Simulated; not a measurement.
**ClH (hydrogen chloride) at HF/def2-TZVPPD**

What is the vertical ionisation energy of ClH (hydrogen chloride) at HF/def2-TZVPPD? 

The results are computed with an electronic-structure code.

## 1. The system as given

ClH: 2 atoms, total charge 0, spin state singlet. SMILES: `Cl`. The shape is that of a PBE0-D4/def2-TZVP optimisation.

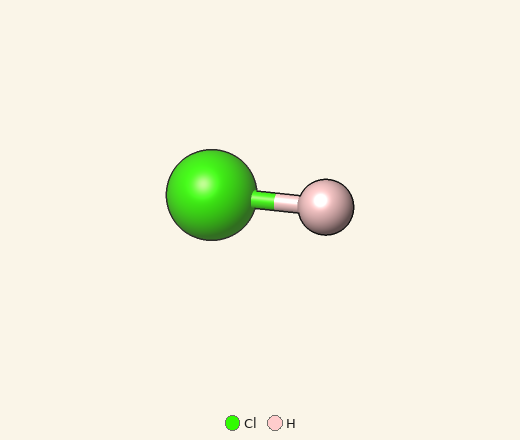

The structure, seen from a chosen angle (chlorine green, hydrogen pink).

## 2. The energy at HF/def2-TZVPPD

job.yaml reads:

```yaml
crystal:
  periodic: [false, false, false]
  atoms:
    - {symbol: Cl, position_ang: [0.546000, -0.178500, 0.280800]}
    - {symbol: H, position_ang: [-0.546000, 0.178500, -0.280800]}
basis:
  gaussian:
    orbitals: def2-TZVPPD.json
hamiltonian:
  xc: hf
accuracy: high
output: {orbitals: {seedname: orbitals}}
```

The basis set def2-TZVPPD is read from a file made from the Basis Set Exchange's data (not shown).

The run is started by

```bash
$ dft run job.yaml --threads 1 --pin off --max-ram 3480MiB --events-out events.jsonl --progress --plain --runs-dir runs
```

What it wrote:

```text
Warning: RAYON_NUM_THREADS=1 ignored (pool sized by the plan → 1); use --threads N
Functional definition: HF
  name "HF"
  exchange = exact_x
  correlation = 0
849 factors; integrals over basis functions are off by at most 3.7e-9 eV
mean field evaluation 1: about -12519.5494 eV, gradient 1.1e1 eV
mean field evaluation 2: about -12519.5499 eV, gradient 1.1e1 eV
mean field evaluation 4: about -12519.9480 eV, gradient 1.2e0 eV
mean field evaluation 8: about -12519.9566 eV, gradient 2.4e-5 eV
mean field -12519.95662759 eV, -460.0999197327 hartree, gradient 2.1e-8 eV, S^2 0.000000; 0 other end points of the search recorded, 0 dependent functions left out
reference -12519.95662759 eV, -460.0999197327 hartree; 9, 9 occupied and 59, 59 virtual orbitals, 849 factors
Total energy: -12519.95662759 eV, -460.0999197327 hartree
```

It took 0.4 s on 1 thread of Arm Neoverse V2, shared host; peak memory 0.094 GiB.

## 3. The doublet cation

molecule.yaml reads:

```yaml
crystal:
  periodic: [false, false, false]
  atoms:
    - {symbol: Cl, position_ang: [0.546000, -0.178500, 0.280800]}
    - {symbol: H, position_ang: [-0.546000, 0.178500, -0.280800]}
basis:
  gaussian:
    orbitals: def2-TZVPPD.json
total_charge: 1
magnetization:
  spin_polarized: true
  initial_magnetization: 1
hamiltonian:
  xc: hf
accuracy: high
output:
  orbitals: {seedname: orbitals}
```

The basis set def2-TZVPPD is read from a file made from the Basis Set Exchange's data (not shown).

The run is started by

```bash
$ dft run molecule.yaml --threads 1 --pin off --max-ram 3480MiB --events-out events.jsonl --progress --plain --runs-dir runs
```

What it wrote:

```text
Warning: RAYON_NUM_THREADS=1 ignored (pool sized by the plan → 1); use --threads N
[... 4 set-up lines as earlier in the session ...]
849 factors; integrals over basis functions are off by at most 3.7e-9 eV
mean field evaluation 1: about -12507.8859 eV, gradient 1.0e1 eV
mean field evaluation 2: about -12507.8901 eV, gradient 1.0e1 eV
mean field evaluation 4: about -12508.4201 eV, gradient 1.2e0 eV
mean field evaluation 8: about -12508.4332 eV, gradient 1.9e-4 eV
mean field evaluation 16: about -12508.4332 eV, gradient 4.7e-8 eV
mean field -12508.43318484 eV, -459.6764410224 hartree, gradient 4.7e-8 eV, S^2 0.761862; 0 other end points of the search recorded, 0 dependent functions left out
reference -12508.43318484 eV, -459.6764410224 hartree; 9, 8 occupied and 59, 60 virtual orbitals, 849 factors
Total energy: -12508.43318484 eV, -459.6764410224 hartree
```

Wall time 0.5 s (1 thread of Arm Neoverse V2, shared host); peak memory 0.098 GiB.

## 4. Results

Level: HF/def2-TZVPPD.

| quantity | value |
| --- | --- |
| singlet ClH: total energy | -460.09992 Eh |
| singlet ClH: HOMO energy | -12.98 eV |
| singlet ClH: LUMO energy | 1.90 eV |
| singlet ClH: HOMO–LUMO gap | 14.88 eV |
| doublet cation: total energy | -459.67644 Eh |
| doublet cation: HOMO energy (highest over α and β) | -23.04 eV |
| doublet cation: LUMO energy (lowest over α and β) | -10.29 eV |
| doublet cation: ⟨S²⟩ | 0.762 |
| vertical ionisation energy (to the doublet cation) | 11.523 eV |

What this shows: Removing an electron at fixed nuclei costs 11.52 eV (266 kcal/mol). −ε(HOMO) before ionisation, 12.98 eV, is 1.46 eV above this ionisation energy.
